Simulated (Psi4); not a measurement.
Property calculation of CH6Si

CH6Si, computed with wB97X-D/aug-pcseg-0, RKS (Psi4 1.11).

The geometry comes from this level: PBE0-D4/def2-TZVP.

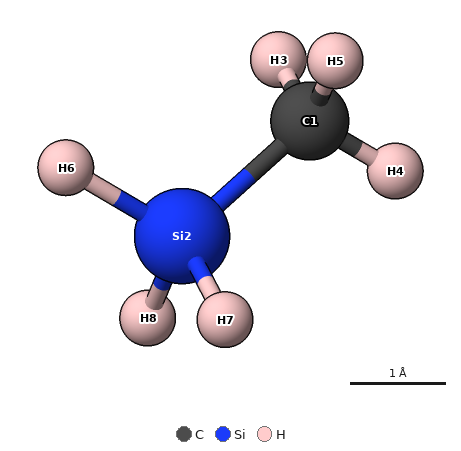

Fig. 1: The structure (ball-and-stick view, seen at an oblique angle; atoms are numbered from 1 in the order of the input).

Input (run.py)
```python
import psi4

psi4.set_memory(1600000000)
psi4.set_num_threads(1)
psi4.set_output_file('output.dat', False)

geom = psi4.geometry("""
C     -0.34298529     0.45304294    -1.77690947
Si     0.30692932    -0.40544074     1.59020453
H     -2.34414857     0.21261309    -2.22152424
H      0.74732999    -0.73967660    -3.06097838
H      0.16365028     2.42021004    -2.14268486
H     -1.18100324     1.22117882     3.33610360
H      3.03406868    -0.07560794     2.19183664
H     -0.38382227    -3.08631960     2.08395218
units bohr
symmetry c1
""")

psi4.set_options({
    'basis': 'aug-pcseg-0',
    'puream': True,
    'scf_type': 'pk',
    'dft_radial_points': 99,
    'dft_spherical_points': 590,
})

E, wfn = psi4.energy('wb97x-d', return_wfn=True)
psi4.oeprop(wfn, 'DIPOLE', 'QUADRUPOLE', 'MULLIKEN_CHARGES', 'LOWDIN_CHARGES')
print(f'wb97x-d energy: {E:.10f} Eh')
```

Run on 1 thread of AMD EPYC (Zen 3), 24 GiB of memory available, shared host.

Command:
```bash
python run.py
```

Output
```
Psi4 1.11 release

   => Loading Basis Set <=

    Name: AUG-PCSEG-0
    Role: ORBITAL
    Keyword: BASIS

   => WB97X-D: Empirical Dispersion <=

    Chai and Head-Gordon Dispersion Correction

        s6 =       1.000000

         ---------------------------------------------------------
                                   SCF
                              RKS Reference
                        1 Threads,   1525 MiB Core
         ---------------------------------------------------------

  ==> Geometry <==

    Molecular point group: c1
    Full point group: C1

    Geometry (in Bohr), charge = 0, multiplicity = 1:

       Center              X                  Y                   Z               Mass
    ------------   -----------------  -----------------  -----------------  -----------------
         C           -0.440922991785     0.582420246284    -2.284347983297    12.000000000000
         SI           0.208991618215    -0.276063433716     1.082766016703    27.976926534650
         H           -2.442086271785     0.341990396284    -2.728962753297     1.007825032230
         H            0.649392288215    -0.610299293716    -3.568416893297     1.007825032230
         H            0.065712578215     2.549587346284    -2.650123373297     1.007825032230
         H           -1.278940941785     1.350556126284     2.828665086703     1.007825032230
         H            2.936130978215     0.053769366284     1.684398126703     1.007825032230
         H           -0.481759971785    -2.956942293716     1.576513666703     1.007825032230

  Running in c1 symmetry.

  Rotational constants: A =      1.87092  B =      0.36564  C =      0.36564 [cm^-1]
  Rotational constants: A =  56088.73719  B =  10961.66606  C =  10961.65970 [MHz]
  Nuclear repulsion =   62.848656056025746

  Charge       = 0
  Multiplicity = 1
  Electrons    = 26
  Nalpha       = 13
  Nbeta        = 13

  ==> Algorithm <==

  SCF Algorithm Type is PK.
  DIIS enabled.
  MOM disabled.
  Fractional occupation disabled.
  Guess Type is SAD.
  Energy threshold   = 1.00e-06
  Density threshold  = 1.00e-06
  Integral threshold = 1.00e-12

  ==> Primary Basis <==

  Basis Set: AUG-PCSEG-0
    Blend: AUG-PCSEG-0
    Number of shells: 34
    Number of basis functions: 48
    Number of Cartesian functions: 48
    Spherical Harmonics?: true
    Max angular momentum: 1

  ==> DFT Potential <==

   => LibXC <=

    Version 7.1.2

   => Composite Functional: WB97X-D <=

    wB97X-D Hyb-GGA Exchange-Correlation Functional

    Deriv               =              1
    GGA                 =           TRUE
    Meta                =          FALSE

    Exchange Hybrid     =           TRUE
    MP2 Hybrid          =          FALSE

   => Exchange-Correlation Functionals <=

    1.0000   wB97X-D range-separated functional

   => Exact (HF) Exchange <=

    0.7780            HF,LR [omega = 0.2000]
    0.2220               HF

   => LibXC Density Thresholds  <==

    XC_HYB_GGA_XC_WB97X_D:  1.00E-14

   => Molecular Quadrature <=

    Radial Scheme          =       TREUTLER
    Pruning Scheme         =           NONE
    Nuclear Scheme         =       TREUTLER

    Blocking Scheme        =         OCTREE
    BS radius alpha        =              1
    Pruning alpha          =              1
    Radial Points          =             99
    Spherical Points       =            590
    Total Points           =         447995
    Total Blocks           =           3249
    Max Points             =            256
    Max Functions          =             48
    Weights Tolerance      =       1.00E-15

  ==> Integral Setup <==

  Using in-core PK algorithm.
   Calculation information:
      Number of atoms:                   8
      Number of AO shells:              34
      Number of primitives:             52
      Number of atomic orbitals:        48
      Number of basis functions:        48

      Integral cutoff                 1.00e-12
      Number of threads:                 1

  Performing in-core PK
  Using 2076228 doubles for integral storage.
  We computed 176558 shell quartets total.
  Whereas there are 177310 unique shell quartets.

  Computing range-separated integrals for PK
  We computed 176558 wK shell quartets total.
  Whereas there are 177310 wK unique shell quartets.

  ==> DiskJK: Disk-Based J/K Matrices <==

    J tasked:                  Yes
    K tasked:                  Yes
    wK tasked:                 Yes
    Omega:               2.000E-01
    Memory [MiB]:              558
    Schwarz Cutoff:          1E-12

  Cached 100.0% of DFT collocation blocks in 0.572 [GiB].

  Minimum eigenvalue in the overlap matrix is 3.1427611676E-04.
  Reciprocal condition number of the overlap matrix is 3.2714236930E-05.
    Using symmetric orthogonalization.

  ==> Pre-Iterations <==

  SCF Guess: Superposition of Atomic Densities via on-the-fly atomic UHF (no occupation information).

   -------------------------
    Irrep   Nso     Nmo
   -------------------------
     A         48      48
   -------------------------
    Total      48      48
   -------------------------

  ==> Iterations <==

                        Total Energy        Delta E     RMS |[F,P]|

   @RKS iter SAD:  -330.20140007448600   -3.30201e+02   0.00000e+00
   @RKS iter   1:  -330.55644805324022   -3.55048e-01   1.20669e-02 ADIIS/DIIS
   @RKS iter   2:  -330.61983368629109   -6.33856e-02   8.98201e-03 ADIIS/DIIS
   @RKS iter   3:  -330.71996197952012   -1.00128e-01   5.61081e-04 ADIIS/DIIS
   @RKS iter   4:  -330.72047610041238   -5.14121e-04   1.29658e-04 ADIIS/DIIS
   @RKS iter   5:  -330.72050561195050   -2.95115e-05   1.91418e-05 DIIS
   @RKS iter   6:  -330.72050662098036   -1.00903e-06   1.82094e-06 DIIS
   @RKS iter   7:  -330.72050663694250   -1.59621e-08   3.21583e-07 DIIS
  Energy and wave function converged.

  ==> Post-Iterations <==

   Electrons on quadrature grid:
      Ntotal   =   26.0000002862 ; deviation = 2.862e-07

    Orbital Energies [Eh]
    ---------------------

    Doubly Occupied:

       1A    -66.233033     2A    -10.286308     3A     -5.330802
       4A     -3.755905     5A     -3.755866     6A     -3.755866
       7A     -0.807629     8A     -0.629141     9A     -0.506129
      10A     -0.506128    11A     -0.422575    12A     -0.422575
      13A     -0.420449

    Virtual:

      14A      0.042705    15A      0.067480    16A      0.071602
      17A      0.071603    18A      0.085538    19A      0.098554
      20A      0.098555    21A      0.110228    22A      0.110231
      23A      0.137249    24A      0.161204    25A      0.174913
      26A      0.174913    27A      0.206815    28A      0.207446
      29A      0.207446    30A      0.224570    31A      0.266048
      32A      0.279385    33A      0.279388    34A      0.391906
      35A      0.483853    36A      0.762578    37A      0.762580
      38A      0.774489    39A      0.907717    40A      0.907718
      41A      0.934455    42A      0.953368    43A      0.953369
      44A      0.975641    45A      1.064712    46A      1.072304
      47A      1.072307    48A      1.168031

    Final Occupation by Irrep:
              A
    DOCC [    13 ]
    NA   [    13 ]
    NB   [    13 ]

  @RKS Final Energy:  -330.72050663694250

   => Energetics <=

    Nuclear Repulsion Energy =             62.8486560560257459
    One-Electron Energy =                -579.7234877151422552
    Two-Electron Energy =                 206.3139239464035199
    DFT Exchange-Correlation Energy =     -20.1576235159032642
    Empirical Dispersion Energy =          -0.0019754083262857
    VV10 Nonlocal Energy =                  0.0000000000000000
    Total Energy =                       -330.7205066369425026

Computation Completed

Properties will be evaluated at   0.000000,   0.000000,   0.000000 [a0]

Properties computed using the SCF density matrix

 Multipole Moments:

 ------------------------------------------------------------------------------------
     Multipole            Electronic (a.u.)      Nuclear  (a.u.)        Total (a.u.)
 ------------------------------------------------------------------------------------

 L = 1.  Multiply by 2.5417464519 to convert [e a0] to [Debye]
 Dipole X            :          0.2306946           -0.2712066           -0.0405121
 Dipole Y            :         -0.3047739            0.3582951            0.0535212
 Dipole Z            :          1.1954066           -1.4052898           -0.2098832
 Magnitude           :                                                    0.2203559

 ------------------------------------------------------------------------------------

	total time  =          8 seconds =       0.13 minutes

Properties will be evaluated at   0.000000,   0.000000,   0.000000 [a0]
OEProp: No title given, name of density matrix used for the following properties is 'SCF density'

 Multipole Moments:

 ------------------------------------------------------------------------------------
     Multipole            Electronic (a.u.)      Nuclear  (a.u.)        Total (a.u.)
 ------------------------------------------------------------------------------------

 L = 1.  Multiply by 2.5417464519 to convert [e a0] to [Debye]
 Dipole X            :          0.2306946           -0.2712066           -0.0405121
 Dipole Y            :         -0.3047739            0.3582951            0.0535212
 Dipole Z            :          1.1954066           -1.4052898           -0.2098832
 Magnitude           :                                                    0.2203559

 L = 2.  Multiply by 1.3450342976 to convert [e a0^2] to [Debye ang]
 Quadrupole XX       :        -36.4887809           18.6564250          -17.8323559
 Quadrupole XY       :          3.5658065           -3.5573690            0.0084375
 Quadrupole XZ       :        -13.9858261           13.9527060           -0.0331202
 Quadrupole YY       :        -38.4995453           20.6624534          -17.8370920
 Quadrupole YZ       :         18.4742103          -18.4304903            0.0437201
 Quadrupole ZZ       :       -106.2482793           88.2507550          -17.9975243
 Traceless XX        :         23.9234209          -23.8667861            0.0566348
 Traceless YY        :         21.9126565          -21.8607578            0.0518987
 Traceless ZZ        :        -45.8360774           45.7275439           -0.1085336

 ------------------------------------------------------------------------------------
  Mulliken Charges: (a.u.)
   Center  Symbol    Alpha    Beta     Spin     Total
       1     C     3.58309  3.58309  0.00000 -1.16618
       2    SI     6.66953  6.66953  0.00000  0.66094
       3     H     0.36399  0.36399  0.00000  0.27202
       4     H     0.36399  0.36399  0.00000  0.27201
       5     H     0.36399  0.36399  0.00000  0.27201
       6     H     0.55180  0.55180  0.00000 -0.10360
       7     H     0.55180  0.55180  0.00000 -0.10360
       8     H     0.55180  0.55180  0.00000 -0.10360

   Total alpha = 13.00000, Total beta = 13.00000, Total charge = -0.00000

  Lowdin Charges: (a.u.)
   Center  Symbol    Alpha    Beta     Spin     Total
       1     C     3.42533  3.42533  0.00000 -0.85066
       2    SI     6.69230  6.69230  0.00000  0.61541
       3     H     0.41868  0.41868  0.00000  0.16264
       4     H     0.41868  0.41868  0.00000  0.16264
       5     H     0.41868  0.41868  0.00000  0.16265
       6     H     0.54211  0.54211  0.00000 -0.08422
       7     H     0.54211  0.54211  0.00000 -0.08422
       8     H     0.54211  0.54211  0.00000 -0.08422

  Total alpha = 13.00000, Total beta = 13.00000, Total charge =  0.00000
```

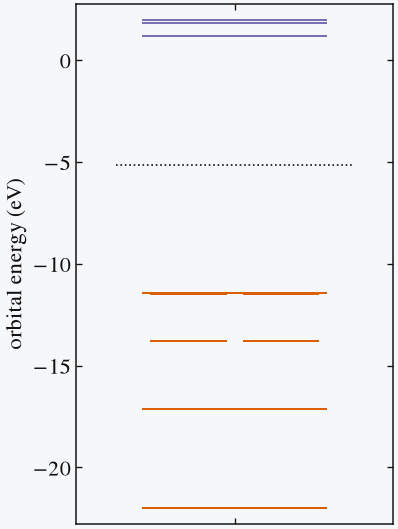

Fig. 2: Orbital energies near the frontier; the dotted line parts filled from empty levels, and levels within 0.02 eV of each other stand side by side. Highest filled −11.44 eV, lowest empty 1.16 eV, 12.60 eV apart.

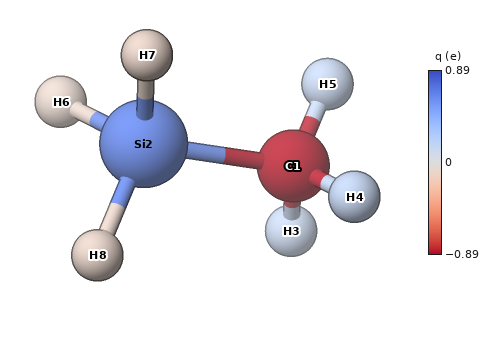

Fig. 3: Löwdin charges, as the colour of each atom (ball-and-stick view, seen at a tilt; atoms are numbered from 1 in the order of the input). By element: C −0.85, Si +0.62 and H −0.08 to +0.16 e.

Results in brief

```csv
quantity,value
outcome,converged
total energy,−330.720507 hartree
dispersion energy,−0.001975 hartree
basis functions,48
HOMO,−11.44 eV
LUMO,1.16 eV
dipole moment,0.56 D
wall time,9.3 s
peak memory,0.83 GiB
```
